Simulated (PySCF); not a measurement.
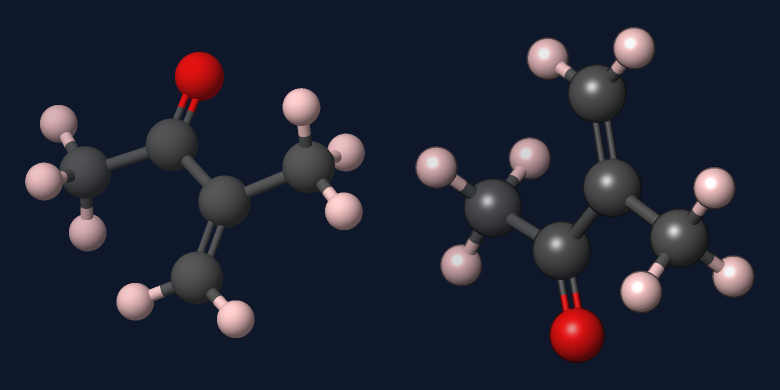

Both panels show the same species. Colours: carbon dark grey, oxygen red, hydrogen pink.

The geometry was computed by an optimisation with PBE0-D3(BJ)/def2-SVP. No frequency run is at hand to confirm it as a minimum.

Count the atoms of each element.

C5H8O, 14 atoms: 5 carbon, 8 hydrogen and 1 oxygen.

Does it have rings?

It has no ring.

Give a SMILES string for it.

C=C(C)C(C)=O

Count the bonded pairs by element.

8 C–H, 4 C–C, 1 C–O.

Name functional groups in it.

Among them: ketone, alkene.

The PBE0-D3(BJ)/def2-SVP geometry optimisation behind this (14 atoms in its input) took 48 s of wall time on one thread of Arm Neoverse V1, with a peak memory of 0.48 GiB. The host was shared with other jobs.
